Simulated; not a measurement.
The compound is PtCl2 (1T sheet).

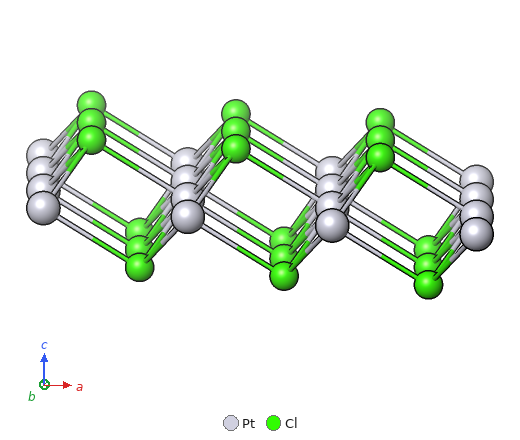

The structure (platinum light grey, chlorine green). 3×3×1 cells are drawn. Some periodic images of atoms are drawn too.

The cell holds 3 atoms: 1 Pt and 2 Cl. Cell: a = 3.621 Å, b = 3.621 Å, c = 30.182 Å, α = 90.0°, β = 90.0°, γ = 120.0°. Vacuum lies along c.

```
Pt Cl
1.0
     2.56077    0.00000   -2.56077
    -2.56077    2.56077    0.00000
    17.42583   17.42583   17.42583
Pt Cl
1 2
Direct
  0.00000 0.00000 0.31792
  0.33333 0.66667 0.36080
  0.66667 0.33333 0.27504
```

The structure was relaxed with LDA. The structure was generated from a model, not taken from a measurement. The runs that relaxed it are not among those shown. The program's search for lower electronic states was switched off, so nothing shows that the state found is the lowest. Spin-orbit coupling is left out unless a run names it. PAW set soft_2, made with PBE.

A constrained-RPA run (non-magnetic LDA; Pt d + anion p, bands v10 to c1, 6×6×1 mesh, medium accuracy) builds 11 functions on bands 8.1 eV wide, with 20.0 electrons in the window. The bare on-site interaction is 15.6 eV and the bare J 0.61 eV.

**Question.** What U and J survive the screening?

On the Pt d shell, U = 6.33 eV (41 % of the bare value), U′ = 5.42 eV, J = 0.45 eV.

The parent state is non-magnetic and the interaction static (zero frequency); U depends on the window and the orbitals, so it belongs to this model alone. Spin-orbit coupling, which is strong for atoms this heavy, is left out. A window that holds the anion p bands defines a model with explicit ligands; its U belongs to that model and is not the U of DFT+U.

The run (SCF and constrained RPA, LDA, PtCl2, 3 atoms, k-mesh 6×6×1, cutoff 420 eV, screening k-mesh 6×6×1) took 4.2 min on 8 threads of Intel Xeon Platinum 8559C (Emerald Rapids), shared host.

[Paths, hosts, dates, memory and timing lines, banners, echoed tables and standing remarks are left out of the program output.]

[Logs are printed without paths, hosts, clocks, repeated set-up lines and the standing remarks that a program may print on its own settings, such as how far it seeks lower states.]

[Runs of the session that timed out or met a known fault of the program may be left out.]

[Hosts, paths, dates, database ids (printed as entryN), source tags and the programs' standing remarks are cut or masked in the printed files.]
